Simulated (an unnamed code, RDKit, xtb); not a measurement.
**Which structure has the formula CHBrGaI+?**

Task: start from the formula CHBrGaI+ (charge +1, odd number of electrons), draw up candidate structures, narrow them down in stages, and characterise the one that lies lowest at 298.15 K.

Plan: many cheap relaxations first (GFN2-xTB), then density-functional screening, relaxation at B3LYP-D3(BJ)/def2-SVP, vibrations and a final energy. The numbers are computed, not measured.

5 further runs of the same task are left out: 1 that didn't finish, 4 set aside as unsound or not needed.

### 1 Possible bonding patterns

All bonding patterns within simple valence rules are listed by program: one Lewis structure each, at most two rings and one unusual centre or charged pair. O–O, O–halogen and N–halogen bonds and N–N–N chains are not drawn. That gives 3 candidates.

```
label          SMILES     spin
 c254  [GaH+][C](Br)I  doublet
 c601  Br[CH][Ga+][I]  doublet
 c744  [Br][Ga+][CH]I  doublet
```

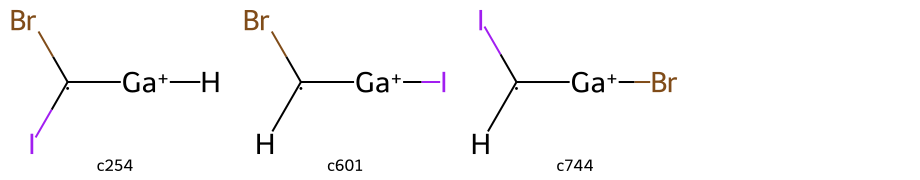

Structural formulas of the candidates.

Candidates are built by distance geometry, with a force field where one applies, in up to four conformers (letters a to d). 6 starts with atoms placed at random are added, to find patterns that the rules miss.

### 2 Cheap relaxation of all starts

All 12 starts are relaxed the same way. One of them, c601b (enumerated, embedded by distance geometry and UFF), in full:

start.xyz reads:

```xyz
5
c601b
C     -0.276524     0.894498    -0.195839
Br    -0.868179     1.520331    -1.584882
Ga     1.769592     1.136800    -0.137426
I      2.825933     0.312817    -0.270614
H     -0.690508     1.342184     1.029648
```

Started as:

```
$ xtb start.xyz --gfn 2 --opt --chrg 1 --uhf 1
```

What it wrote (excerpt; [...] marks lines left out):

```text
* xtb version 6.7.1
[...]
          :  # basis functions                  35          :
[...]
          :  # electrons                        21          :
[...]
          :  Hamiltonian                  GFN2-xTB          :
[...]
          :  net charge                          1          :
          :  unpaired electrons                  1          :
[...]
   *** convergence criteria satisfied after 18 iterations ***
[...]
   *** GEOMETRY OPTIMIZATION CONVERGED AFTER 29 ITERATIONS ***
[...]
   *** convergence criteria satisfied after 3 iterations ***
[...]
         ::                     SUMMARY                     ::
         :::::::::::::::::::::::::::::::::::::::::::::::::::::
         :: total energy             -11.241383920658 Eh    ::
         :: gradient norm              0.000392640945 Eh/a0 ::
         :: HOMO-LUMO gap              1.244304822849 eV    ::
         ::.................................................::
         :: SCC energy               -11.277902408570 Eh    ::
         :: -> isotropic ES            0.112040380019 Eh    ::
         :: -> anisotropic ES         -0.002832590619 Eh    ::
         :: -> anisotropic XC         -0.002460888051 Eh    ::
         :: -> dispersion             -0.003485049035 Eh    ::
         :: repulsion energy           0.036518487913 Eh    ::
         :: add. restraining           0.000000000000 Eh    ::
         :: total charge               1.000000000123 e     ::
         :::::::::::::::::::::::::::::::::::::::::::::::::::::
[...]
        11        1.0000           -0.5853732             -15.9288 (HOMO)
        12                         -0.5396459             -14.6845 (LUMO)
[...]
     #   Z          covCN         q      C6AA      α(0)
     1   6          2.673    -0.018    28.445     8.727
     2  35          1.001     0.190   179.844    21.623
     3  31          1.761     0.460   208.147    32.416
     4  53          0.853     0.179   358.917    32.705
     5   1          0.926     0.190     1.148     1.676
[...]
     #   Z sym  total        # sym  WBO       # sym  WBO       # sym  WBO
 ---------------------------------------------------------------------------
     1   6      3.508 --     2      1.483     5      0.884     3      0.828
                             4      0.312
     2  35      1.656 --     1      1.483     3      0.158
     3  31      2.299 --     4      1.263     1      0.828     2      0.158
     4  53      1.589 --     3      1.263     1      0.312
     5   1      0.964 --     1      0.884
 ---------------------------------------------------------------------------
[...]
molecular dipole:
                 x           y           z       tot (Debye)
 q only:        1.914       1.869      -0.449
   full:        0.679       2.288      -0.460       6.179
molecular quadrupole (traceless):
[...]
          | TOTAL ENERGY              -11.241383920658 Eh   |
          | GRADIENT NORM               0.000392640945 Eh/α |
          | HOMO-LUMO GAP               1.244304822849 eV   |
           -------------------------------------------------
[...]
```

### 3 Distinct minima at GFN2-xTB

12 of the 12 relaxations converged; 4 ended on a minimum already found. 8 distinct structures remain:

```
label             start        SMILES after     spin  energy (kcal/mol)           note
 c175            random  [Br][CH][I].[Ga] ‡  doublet                0.0  loosely bound
c601b             drawn      Br[CH][Ga+][I]  doublet               21.5               
c744b             drawn      [Br][Ga+][CH]I  doublet               24.7               
 c004  random and drawn      [Br][Ga+][CH]I  doublet               24.7               
 c803            random  [Br][C][IH].[Ga] ‡  doublet               45.9  loosely bound
 c505            random   [BrH][Ga][C][I] ‡  doublet               58.2               
c254b             drawn      [GaH+][C](Br)I  doublet               69.4               
 c420            random   [CH][Ga][I][Br] ‡  doublet               77.4
```

‡ marks the bonded skeleton alone, with all bonds drawn single: no Lewis structure was assigned that passes a check against the bond lengths.

GFN2-xTB has no spin polarisation, so it can't rank spin states and is rough for open shells.

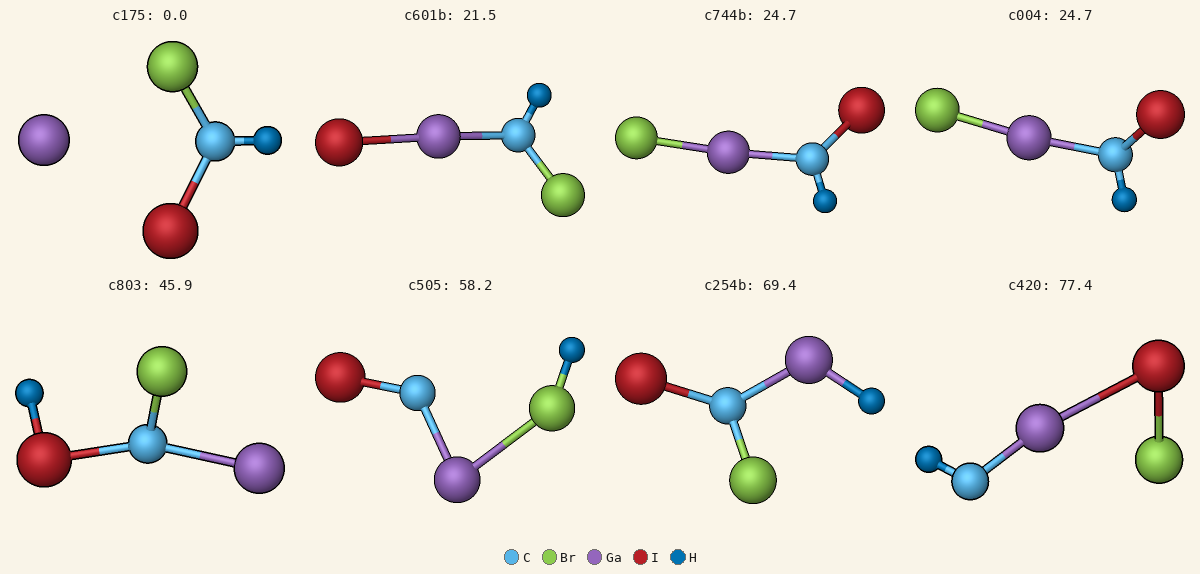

The 8 lowest minima that did not fall apart, with their GFN2-xTB energies in kcal/mol.

### 4 Single points on the low minima

A choice of the minima (the low ones first, few conformers of a pattern, up to a cap) and the lowest that fell apart get a single point at r2SCAN-D4/def2-SVP on the tight-binding geometry, and one at HF/STO-3G for comparison. The first, c175:

input.yaml reads:

```yaml
crystal:
  periodic: [false, false, false]
  atoms:
    - {symbol: C, position_ang: [-0.216959, 0.477810, -0.791853]}
    - {symbol: Br, position_ang: [-0.458453, 0.786348, 1.025786]}
    - {symbol: Ga, position_ang: [1.086043, -1.808171, 1.575598]}
    - {symbol: I, position_ang: [1.368527, -0.704939, -1.428855]}
    - {symbol: H, position_ang: [-0.568088, 1.241833, -1.467545]}
basis:
  gaussian:
    orbitals: def2-SVP
total_charge: 1
magnetization:
  spin_polarized: true
  initial_magnetization: 1
hamiltonian:
  xc: r2scan
  dispersion: d4
scf:
  lower_state_search: off
```

Started as:

```
$ dft run input.yaml --threads 2 --pin off --max-ram 4350MiB --events-out events.jsonl --progress --plain --runs-dir runs
```

What it wrote (excerpt; [...] marks lines left out):

```text
Warning: RAYON_NUM_THREADS=2 ignored (pool sized by the plan → 2); use --threads N
Functional definition: r2SCAN
  name "r2SCAN"
[...]
1232 factors; their error is unknown
[...]
mean field -131556.14337190 eV, -4834.5990969608 hartree, gradient 3.5e-6 eV, S^2 0.757591; 0 other end points of the search recorded, 0 dependent functions left out
reference -131556.14338436 eV, -4834.5990974185 hartree; 49, 48 occupied and 60, 61 virtual orbitals, 1232 factors
Total energy: -131556.18525532 eV, -4834.6006361480 hartree
Checks for a lower state left out: stability, starts, cluster_reference, orbital_swaps, neighbouring_geometries, increment
```

It took 6 s on 2 threads of Arm Neoverse V1, shared host.

Relative energies in kcal/mol, each column from its lowest structure that stays in one piece:

```
label              SMILES     spin  GFN2-xTB  HF/STO-3G  r2SCAN-D4/def2-SVP
c601b      Br[CH][Ga+][I]  doublet      21.5        5.5                 0.0
 c004      [Br][Ga+][CH]I  doublet      24.7       12.1                 0.5
c744b      [Br][Ga+][CH]I  doublet      24.7       12.3                 0.7
 c175  [Br][CH][I].[Ga] ‡  doublet       0.0        0.0                 2.4
```

‡ marks the bonded skeleton alone, with all bonds drawn single: no Lewis structure was assigned that passes a check against the bond lengths.

### 5 Relaxing the best candidates

4 candidates are relaxed at B3LYP-D3(BJ)/def2-SVP (chosen among the lowest in one piece). The first, c601b:

input.yaml reads:

```yaml
crystal:
  periodic: [false, false, false]
  atoms:
    - symbol: C
      position_ang: [-0.541108, 1.031953, -0.062607]
    - symbol: Br
      position_ang: [-1.388450, 1.636524, -1.557313]
    - symbol: Ga
      position_ang: [1.562211, 0.806328, -0.127254]
    - symbol: I
      position_ang: [4.024017, 0.247562, -0.280245]
    - symbol: H
      position_ang: [-0.896356, 1.484263, 0.868306]
basis:
  gaussian:
    orbitals: def2-SVP
total_charge: 1
magnetization:
  spin_polarized: true
  initial_magnetization: 1
hamiltonian:
  xc: {name: B3LYP}
  dispersion: d3bj
relax:
  f_tol: 0.003
```

Started as:

```
$ dft run input.yaml --threads 2 --pin off --max-ram 4350MiB --events-out events.jsonl --progress --plain --runs-dir runs
```

What it wrote (excerpt; [...] marks lines left out):

```text
Warning: RAYON_NUM_THREADS=2 ignored (pool sized by the plan → 2); use --threads N
[...]
Functional definition: B3LYP
  name "B3LYP"
[...]
1249 factors; integrals over basis functions are off by at most 3.4e-4 eV
[...]
mean field -131558.76932231 eV, -4834.6955988583 hartree, gradient 5.9e-5 eV, S^2 0.755918; 0 other end points of the search recorded, 0 dependent functions left out
[...]
reference -131558.76956764 eV, -4834.6956078741 hartree; 49, 48 occupied and 60, 61 virtual orbitals, 1249 factors
relax step   1: F+E_penalty+E_count = -131559.05489513 eV  Δ(F+E_penalty+E_count) = +0.000e0 eV  max|allowed force component| = 1.749e0 eV/Å  Δτ_max = 0.0000 Å  (36 SCF iters, accepted)
[...]
relax step   3: F+E_penalty+E_count = -131558.99462664 eV  Δ(F+E_penalty+E_count) = +3.438e-1 eV  max|allowed force component| = 5.464e0 eV/Å  Δτ_max = 0.1920 Å  (38 SCF iters, rejected (line search))
[...]
1249 factors; integrals over basis functions are off by at most 7.3e-4 eV
[...]
mean field -131559.17603493 eV, -4834.7105452712 hartree, gradient 2.3e-5 eV, S^2 0.755178; 1 other end points of the search recorded, 0 dependent functions left out
[...]
reference -131559.17627533 eV, -4834.7105541059 hartree; 49, 48 occupied and 60, 61 virtual orbitals, 1249 factors
Total energy: -131559.47007428 eV, -4834.7213510181 hartree
Atom 0 at    -0.350576     1.250719    -0.054651 Å, force    -0.000278     0.000076    -0.000329 eV/Å
Atom 1 at    -1.317208     1.536925    -1.588224 Å, force    -0.000085     0.000000     0.000528 eV/Å
Atom 2 at     1.491899     0.812716    -0.122308 Å, force     0.000411    -0.000070    -0.000443 eV/Å
Atom 3 at     3.813717     0.263995    -0.296164 Å, force    -0.000122     0.000010     0.000354 eV/Å
Atom 4 at    -0.877519     1.342275     0.902234 Å, force     0.000075    -0.000016    -0.000109 eV/Å
Dipole moment:    -0.202127     0.037582     0.298252 e Å
```

Run time: 81 s. Hardware: 2 threads of Arm Neoverse V1, shared host.

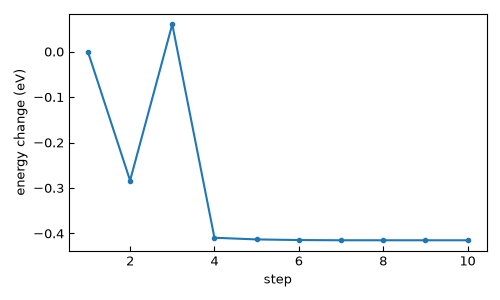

Energy along the run, all evaluated steps.

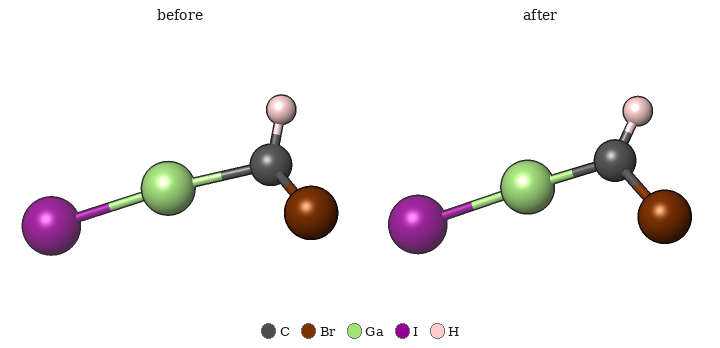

Before and after, at one scale.

After the run. Bond lengths: C1–Br2 1.835 Å, C1–Ga3 1.895 Å, Ga3–I4 2.392 Å, C1–H5 1.096 Å. Angles: Br2–C1–Ga3 121.2°, C1–Ga3–I4 177.9°, Br2–C1–H5 117.6°, Ga3–C1–H5 121.2°.

### 6 Ranking at B3LYP-D3(BJ)/def2-SVP

```
label     spin  r2SCAN-D4/def2-SVP (kcal/mol)  B3LYP-D3(BJ)/def2-SVP, relaxed (kcal/mol)  time                  note
c601b  doublet                            0.0                                        0.0  81 s                      
c744b  doublet                            0.7                                        0.6  79 s  same minimum as c004
 c004  doublet                            0.5                                        0.6  61 s                      
 c175  doublet                            2.4                                        4.4  75 s
```

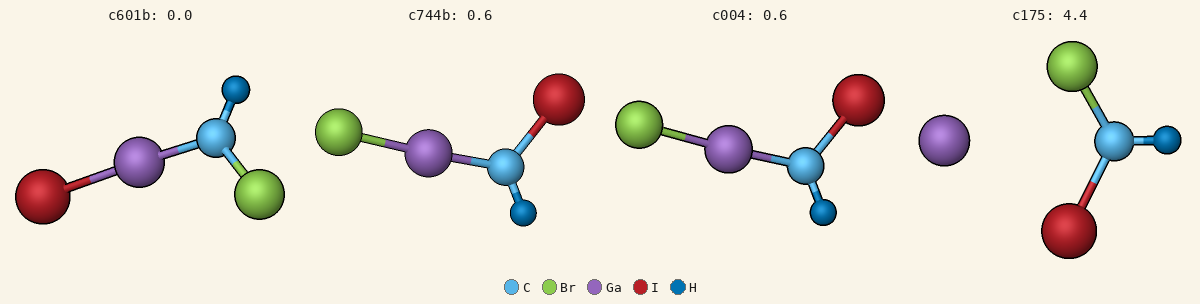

The relaxed structures, with energies at B3LYP-D3(BJ)/def2-SVP in kcal/mol.

### 7 Harmonic analysis of the finalists

The lowest few in one piece go on as finalists. Harmonic vibrations at B3LYP-D3(BJ)/def2-SVP test each finalist and give the zero-point energy and the thermal terms. The first, c601b:

input.yaml reads:

```yaml
basis:
  gaussian:
    orbitals: def2-SVP
crystal:
  periodic: [false, false, false]
  atoms:
    - symbol: C
      position_ang: [-0.350576, 1.250719, -0.054651]
    - symbol: Br
      position_ang: [-1.317208, 1.536925, -1.588224]
    - symbol: Ga
      position_ang: [1.491899, 0.812716, -0.122308]
    - symbol: I
      position_ang: [3.813717, 0.263995, -0.296164]
    - symbol: H
      position_ang: [-0.877519, 1.342275, 0.902234]
total_charge: 1
magnetization:
  spin_polarized: true
  initial_magnetization: 1
hamiltonian:
  xc: {name: B3LYP}
  dispersion: d3bj
scf:
  lower_state_search: "off"
phonons: {}
```

Started as:

```
$ dft run input.yaml --threads 2 --pin off --max-ram 4350MiB --events-out events.jsonl --progress --plain --runs-dir runs
```

What it wrote (excerpt; [...] marks lines left out):

```text
Warning: RAYON_NUM_THREADS=2 ignored (pool sized by the plan → 2); use --threads N
[... 2 set-up lines as earlier in the session ...]
[...]
1255 factors; integrals over basis functions are off by at most 3.0e-4 eV
[...]
mean field -131559.17604973 eV, -4834.7105458151 hartree, gradient 3.2e-6 eV, S^2 0.755178; 0 other end points of the search recorded, 0 dependent functions left out
[...]
reference -131559.17629014 eV, -4834.7105546500 hartree; 49, 48 occupied and 60, 61 virtual orbitals, 1255 factors
[...]
1255 factors; integrals over basis functions are off by at most 3.0e-4 eV
mean field -131559.17590658 eV, -4834.7105405546 hartree, gradient 1.5e-6 eV, S^2 0.755171; 0 other end points of the search recorded, 0 dependent functions left out
[...]
reference -131559.17614700 eV, -4834.7105493900 hartree; 49, 48 occupied and 60, 61 virtual orbitals, 1255 factors
[...]
reference -131559.17619317 eV, -4834.7105510865 hartree; 49, 48 occupied and 60, 61 virtual orbitals, 1255 factors
Total energy: -131559.47008910 eV, -4834.7213515627 hartree
Atom 0 at    -0.350576     1.250719    -0.054651 Å, force    -0.000255     0.000066    -0.000323 eV/Å
Atom 1 at    -1.317208     1.536925    -1.588224 Å, force    -0.000085    -0.000001     0.000544 eV/Å
Atom 2 at     1.491899     0.812716    -0.122308 Å, force     0.000368    -0.000050    -0.000466 eV/Å
Atom 3 at     3.813717     0.263995    -0.296164 Å, force    -0.000104     0.000002     0.000366 eV/Å
Atom 4 at    -0.877519     1.342275     0.902234 Å, force     0.000077    -0.000017    -0.000121 eV/Å
Dipole moment:    -0.202125     0.037581     0.298252 e Å
Vibrations: 41.53 100.52 149.05 286.28 396.36 571.01 827.83 1127.28 3181.01 cm⁻¹, zero-point energy 0.414161 eV
Checks for a lower state left out: stability, starts, cluster_reference, orbital_swaps, neighbouring_geometries, increment
```

Run time: 2.1 min. Hardware: 2 threads of Arm Neoverse V1, shared host.

### 8 Zero-point energy and free-energy terms

At 298.15 K and 1 atm, ideal gas, rigid rotor and harmonic oscillator:

```
label              SMILES     spin  point group  lowest mode (cm⁻¹)  zero-point (kcal/mol)  G − E (kcal/mol)
c601b      Br[CH][Ga+][I]  doublet           Cs                  42                    9.6             -12.5
 c004      [Br][Ga+][CH]I  doublet           Cs                  41                    9.4             -12.6
 c175  [Br][CH][I].[Ga] ‡  doublet           C1                  37                    9.1             -14.3
```

Chiral structures get −RT ln 2 for their mirror image.

‡ marks the bonded skeleton alone, with all bonds drawn single: no Lewis structure was assigned that passes a check against the bond lengths.

### 9 The final energy

Single points at CCSD(T)/def2-SVP + MP2/def2-TZVPP - MP2/def2-SVP on the refined geometries decide the order.

c601b, CCSD(T)/def2-SVP:

input.yaml reads:

```yaml
crystal:
  periodic: [false, false, false]
  atoms:
    - {symbol: C, position_ang: [-0.350576, 1.250719, -0.054651]}
    - {symbol: Br, position_ang: [-1.317208, 1.536925, -1.588224]}
    - {symbol: Ga, position_ang: [1.491899, 0.812716, -0.122308]}
    - {symbol: I, position_ang: [3.813717, 0.263995, -0.296164]}
    - {symbol: H, position_ang: [-0.877519, 1.342275, 0.902234]}
basis:
  gaussian: {orbitals: def2-SVP}
total_charge: 1
magnetization: {spin_polarized: true, initial_magnetization: 1}
correlation: {method: ccsd_t, frozen_orbitals: {C: 1, Ga: 9, Br: 9, I: 4, H: 0}}
scf: {omitted_lower_state_checks: [cluster_reference]}
```

Started as:

```
$ dft run input.yaml --threads 2 --pin off --max-ram 4350MiB --events-out events.jsonl --progress --plain --runs-dir runs
```

What it wrote (excerpt; [...] marks lines left out):

```text
Warning: RAYON_NUM_THREADS=2 ignored (pool sized by the plan → 2); use --threads N
Functional definition: HF
  name "HF"
[...]
1155 factors; integrals over basis functions are off by at most 8.2e-4 eV
[...]
mean field -131428.79650493 eV, -4829.9191859183 hartree, gradient 2.7e-6 eV, S^2 0.769177; 0 other end points of the search recorded, 0 dependent functions left out
23 core orbitals not correlated: weight in the atoms' cores, before any rotation towards them, 1.000 or more for the frozen orbitals, at most 0.000 for the correlated occupied ones
reference -131428.79650493 eV, -4829.9191859183 hartree; 26, 25 occupied and 60, 61 virtual orbitals, 1155 factors
second order -17.64864438 eV of doubles, -0.00000000 eV of singles
cycle   1  -17.31972695 eV  change    3.3e-1 eV  update   1.2e-1
[...]
cycle  11  -17.97130279 eV  change   -2.4e-5 eV  update   3.2e-5
perturbative correction -0.59641574 eV, -0.0219178741 hartree
Total energy: -131447.36422346 eV, -4830.6015369886 hartree
Checks for a lower state left out: cluster_reference
```

Run time: 69 s. Hardware: 2 threads of Arm Neoverse V1, shared host; peak memory 1.2 GiB.

### 10 c601b at MP2/def2-TZVPP

input.yaml, as its differences from that of step 9:

```diff
@@ -9,6 +9,5 @@
 basis:
-  gaussian: {orbitals: def2-SVP}
+  gaussian: {orbitals: def2-TZVPP}
 total_charge: 1
 magnetization: {spin_polarized: true, initial_magnetization: 1}
-correlation: {method: ccsd_t, frozen_orbitals: {C: 1, Ga: 9, Br: 9, I: 4, H: 0}}
-scf: {omitted_lower_state_checks: [cluster_reference]}
+correlation: {method: mp2, frozen_orbitals: {C: 1, Ga: 9, Br: 9, I: 4, H: 0}}
```

Started as:

```
$ dft run input.yaml --threads 2 --pin off --max-ram 4350MiB --events-out events.jsonl --progress --plain --runs-dir runs
```

What it wrote:

```text
Warning: RAYON_NUM_THREADS=2 ignored (pool sized by the plan → 2); use --threads N
[... 2 set-up lines as earlier in the session ...]
  exchange = exact_x
  correlation = 0
1402 factors; integrals over basis functions are off by at most 1.1e-3 eV
mean field evaluation 1: about -131443.6319 eV, gradient 1.8e1 eV
mean field evaluation 2: about -131443.6402 eV, gradient 1.8e1 eV
mean field evaluation 4: about -131445.5675 eV, gradient 2.9e0 eV
mean field evaluation 8: about -131445.6813 eV, gradient 1.8e-1 eV
mean field evaluation 16: about -131441.2869 eV, gradient 4.4e0 eV
mean field -131445.68223537 eV, -4830.5397250662 hartree, gradient 8.1e-6 eV, S^2 0.771631; 0 other end points of the search recorded, 0 dependent functions left out
23 core orbitals not correlated: weight in the atoms' cores, before any rotation towards them, 1.000 or more for the frozen orbitals, at most 0.000 for the correlated occupied ones
reference -131445.68223537 eV, -4830.5397250662 hartree; 26, 25 occupied and 142, 143 virtual orbitals, 1402 factors
second order -29.93386344 eV of doubles, -0.00000000 eV of singles
Total energy: -131475.61609881 eV, -4831.6397742578 hartree
```

Wall time 14 s (2 threads of Arm Neoverse V1, shared host); peak memory 0.73 GiB.

### 11 c004 at CCSD(T)/def2-SVP

input.yaml reads:

```yaml
crystal:
  periodic: [false, false, false]
  atoms:
    - {symbol: C, position_ang: [0.021160, 0.452816, -0.751533]}
    - {symbol: Br, position_ang: [0.700661, -1.769466, 2.601044]}
    - {symbol: Ga, position_ang: [0.357141, -0.608635, 0.763037]}
    - {symbol: I, position_ang: [-0.927795, 2.256757, -0.634548]}
    - {symbol: H, position_ang: [0.340434, 0.102289, -1.739991]}
basis:
  gaussian: {orbitals: def2-SVP}
total_charge: 1
magnetization: {spin_polarized: true, initial_magnetization: 1}
correlation: {method: ccsd_t, frozen_orbitals: {C: 1, Ga: 9, Br: 9, I: 4, H: 0}}
scf: {omitted_lower_state_checks: [cluster_reference]}
```

Started as:

```
$ dft run input.yaml --threads 2 --pin off --max-ram 4350MiB --events-out events.jsonl --progress --plain --runs-dir runs
```

What it wrote (excerpt; [...] marks lines left out):

```text
Warning: RAYON_NUM_THREADS=2 ignored (pool sized by the plan → 2); use --threads N
[... 2 set-up lines as earlier in the session ...]
[...]
1155 factors; integrals over basis functions are off by at most 6.9e-4 eV
[...]
mean field -131428.75206285 eV, -4829.9175527018 hartree, gradient 2.5e-6 eV, S^2 0.772796; 1 other end points of the search recorded, 0 dependent functions left out
23 core orbitals not correlated: weight in the atoms' cores, before any rotation towards them, 1.000 or more for the frozen orbitals, at most 0.000 for the correlated occupied ones
reference -131428.75206285 eV, -4829.9175527018 hartree; 26, 25 occupied and 60, 61 virtual orbitals, 1155 factors
second order -17.66468861 eV of doubles, -0.00000000 eV of singles
cycle   1  -17.32509170 eV  change    3.4e-1 eV  update   1.2e-1
[...]
cycle  12  -18.00798824 eV  change   -1.3e-5 eV  update   1.5e-5
perturbative correction -0.59855160 eV, -0.0219963654 hartree
Total energy: -131447.35860268 eV, -4830.6013304287 hartree
Checks for a lower state left out: cluster_reference
```

Run time: 78 s. Hardware: 2 threads of Arm Neoverse V1, shared host; peak memory 1.2 GiB.

[end of part 1 of 2]
